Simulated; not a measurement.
**Single-point calculation of GaSb**

- system: GaSb (2 atoms in the cell)
- method: DFT, PBE, PAW with the program's default frozen-core files, scalar-relativistic, no spin polarisation

Its volume is 0.62 times that of the source entry. It belongs to a series of runs on one base structure; here: volume scaled by 0.62, to set the pressure. Figures and captions count atoms from 1; the log counts them from 0 in places.

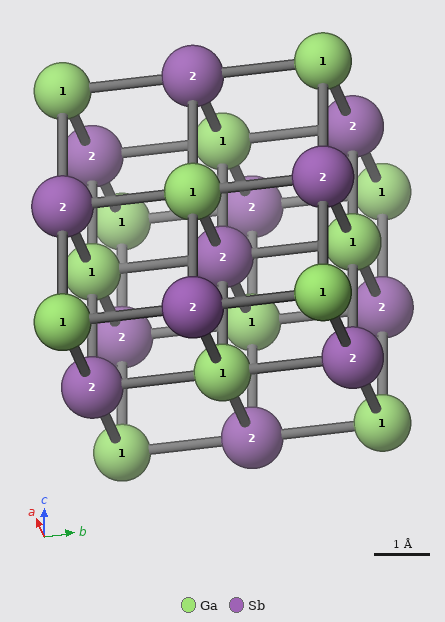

Fig. 1: The structure as given in the input (ball-and-stick view of the cell 4 times as large as that of the calculation, set on its symmetry axes, seen at an oblique angle; atoms are numbered from 1 in the order of the input). Near neighbours in the crystal (not all of them lie inside the picture): Ga has 6 Sb at 2.47 Å; Sb has 6 Ga at 2.47 Å.

Summary:

```csv
quantity,value
outcome,converged
space group (tolerance 0.01 Å),Fm-3m (225)
electrons treated,28
free energy,−10264.4288 eV
Fermi energy,18.503 eV
pressure,81.94 GPa
largest force (length of the vector),under 0.001 eV/Å
hardware,"1 thread of Intel Xeon (Granite Rapids), 64 GiB of memory available, shared host"
wall time,1.6 s
peak memory,0.38 GiB
```

Remarks:

The cell is under a pressure of 82 GPa at this level, so it is not at its equilibrium volume.

Input file:
```yaml
crystal:
  lattice:
    - [0.0, 2.4727215276, 2.4727215276]
    - [2.4727215276, 0.0, 2.4727215276]
    - [2.4727215276, 2.4727215276, 0.0]
  atoms:
    - { symbol: Ga, position: [0.0, 0.0, 0.0] }
    - { symbol: Sb, position: [0.5, 0.5, 0.5] }
kpoints:
  mp_grid: { grid: [14, 14, 14] }
scf:
  occupations: { method: fermi_dirac, width: 0.1 }
hamiltonian:
  xc: pbe
  pseudopotentials: { kind: paw }
output:
  forces: true
  stress: true
  eigenvalues: true
```

Command:
```bash
dft run input.yaml --threads 1 --pin off --max-ram 3584MiB --backend cpu --events-out ev --progress --plain --runs-dir out
```

Output:
```
Engine: dft, x86_64-unknown-linux-gnu
Pseudopotentials: kind: paw
Pseudopotential: Ga, paw, valence charge 13, recommended cutoff 420 eV (normal), Ga.paw
Pseudopotential: Sb, paw, valence charge 15, recommended cutoff 420 eV (normal), Sb.paw
Functional definition: PBE
  parameter kappa = 0.804
  parameter beta = 0.06672455060314922
  exchange = pbe_x(kappa = kappa, mu = beta*pi^2/3)
  correlation = pbe_c(beta = beta)
Crystal: 2 atoms, lattice volume = 30.238 Å³
Basis set: ecut = 420 eV, 609 PW (Γ), exchange–correlation on 48×48×48 points (8 copies of the dense FFT grid, shifted against one another)
Bands: 18, of which v1, the nominal top of the filled ones, is band 14 counted from 1 (13 counted from 0)
Symmetry: 48 space group operations
Space group: Fm-3m (ITA 225), of the structure as read, at distance tolerance 3.1e-5 Å
k-points: 104 of 2744
Non-local potential: Ga, projectors of the file, l = 0: 2, l = 1: 2, l = 2: 3, l = 3: 1
Non-local potential: Sb, projectors of the file, l = 0: 2, l = 1: 2, l = 2: 2, l = 3: 2
PAW form: soft (Blöchl's): semilocal exchange-correlation on the pseudo side does not see the compensation charge
PAW one-centre angular grid: Ga, 590 points (default); XC on 64 Gauss nodes
PAW one-centre angular grid: Sb, 590 points (default); XC on 64 Gauss nodes
Initial density: superposition of atomic densities (neutral atoms: chi_scale 0, normalization atom), corrected by the library's trained network
Initial wavefunctions: pseudopotential atomic-orbital guess
Functional: x = pbe(κ = 0.804, μ = 0.2195149727645171), c = pbe(β = 0.06672455060314922)
SCF iter   1: F=—  HF=-10264.428828 eV  |F-HF|=—  |Δ(HF+E_count)|=         —  Δρ=2.41e-3  dr2=5.88e-4  ethr=1.77e-3  ⟨swp⟩=5.1  Hψ=8919  notcnv=0
preconditioner: auto → Kerker (q_TF=auto, 2.694 Å⁻¹)  [metal: Δε(μ)=0.072 eV  Ē_g=23.707 eV  σ=0.100 eV  W_gap=0.17  n_scr=14 (ndim 8)  ℏωp=35.7 eV  f_vac=0.000  D(μ)=0.62/eV (n_scr^D=0)]
SCF iter   2: F=—  HF=-10264.428571 eV  |F-HF|=—  |Δ(HF+E_count)|=   2.57e-4  Δρ=1.66e-3  dr2=2.71e-4  ethr=2.10e-6  ⟨swp⟩=2.0  Hψ=3485  notcnv=0
SCF iter   3: F=—  HF=-10264.428786 eV  |F-HF|=—  |Δ(HF+E_count)|=   2.16e-4  Δρ=3.63e-4  dr2=3.09e-5  ethr=9.68e-7  ⟨swp⟩=2.0  Hψ=2812  notcnv=0
SCF iter   4: F=—  HF=-10264.428760 eV  |F-HF|=—  |Δ(HF+E_count)|=   2.66e-5  Δρ=1.41e-4  dr2=3.41e-6  ethr=1.10e-7  ⟨swp⟩=2.0  Hψ=2812  notcnv=0
SCF iter   5: F=—  HF=-10264.428758 eV  |F-HF|=—  |Δ(HF+E_count)|=   1.60e-6  Δρ=8.51e-5  dr2=1.27e-6  ethr=1.22e-8  ⟨swp⟩=2.0  Hψ=3308  notcnv=0
SCF iter   6: F=-10264.428758 eV  HF=-10264.428758 eV  |F-HF|=2.68e-8  |Δ(HF+E_count)|=   2.44e-7  Δρ=1.31e-5  dr2=4.67e-8  ethr=3.57e-10  ⟨swp⟩=3.3  Hψ=8056  notcnv=0
SCF 1 converged in 6 iterations: F = -10264.428758 eV  dr2 = 4.67e-8
  greatest PAW one-centre occupation: 0.996 electrons in one spin orbital (limit 2), on the Sb atom at site 1 (counted from 0), in its partial waves of l = 2
SCF converged after 6 iterations
Free energy (F): -10264.428758 eV
Harris-Foulkes:  -10264.428758 eV  (|F-HF|=2.68e-8)
Internal energy: -10264.408360 eV  (E = F + TS)
E sigma→0 (E₀):  -10264.418559 eV
Entropy (-TS):   -0.020398 eV (-10.199 meV/atom)
Fermi energy:    18.502876 eV
--- Per-component energies (eV) ---
  E_band       = 7.592464
  E_kinetic    = 340.560184
  E_local      = -2677.591518  (includes V_loc(G=0)·N_el)
  E_nonlocal   = 787.236684
  E_hartree    = 1311.564929
  E_xc         = -216.548013
  E_vxc        = -166.230402  (∫ρ·V_xc dr)
  E_paw        = -6561.001234  (= ΣΔE_a)
  E_vpaw       = -899.510394  (= ΣTr[D̂ρ^β])
  E_aug_tail   = -0.000109  (compensation charges beyond the density's cutoff)
  E_ewald      = -3248.629283
  E_smearing   = -0.020398  (= −TS)
  E_closure    = -0.000000  (closes the sum)
  Σ components = -10264.428758   (vs F -10264.428758, Δ=0.00e0)
--- Forces (eV/Å), atoms counted from 1 ---
  atom   1  Ga    -0.00000000     0.00000000    -0.00000000
  atom   2  Sb     0.00000000    -0.00000000    -0.00000000
  max |Σ_I F_I| component: 5.89e-29 eV/Å
--- Stress (GPa, compression-positive) ---
       81.939948       0.000000      -0.000000
       -0.000000      81.939948       0.000000
       -0.000000       0.000000      81.939948
  P = ⅓ Tr σ = 81.9399 GPa (819.399 kbar)
--- Band table (eV; the first three rows and the last of 104) ---
  k-point 0: bands = ["-11.2847", "-11.2847", "-11.2276", "-11.2276", "-11.2276", "2.1017", "2.5394", "2.5394", "2.5480", "2.5480", "2.5480", "18.5997", "18.5997", "18.5997", "23.6506", "25.0422", "25.0422", "25.0422"]
  k-point 1: bands = ["-11.2840", "-11.2840", "-11.2269", "-11.2254", "-11.2254", "2.1995", "2.5323", "2.5323", "2.5465", "2.5501", "2.5501", "17.7369", "18.5832", "18.5832", "23.8694", "24.6436", "25.2407", "25.2407"]
  k-point 2: bands = ["-11.2827", "-11.2827", "-11.2252", "-11.2189", "-11.2189", "2.4601", "2.5110", "2.5110", "2.5573", "2.5573", "2.5751", "15.9609", "18.5531", "18.5531", "23.3134", "24.6459", "24.6459", "25.5031"]
  k-point 103: bands = ["-11.3099", "-11.2583", "-11.2164", "-11.1915", "-11.1485", "2.1824", "2.4665", "2.5303", "2.5631", "2.6419", "8.8523", "10.8650", "11.0231", "11.8954", "21.4972", "24.2449", "24.3156", "26.6104"]
```
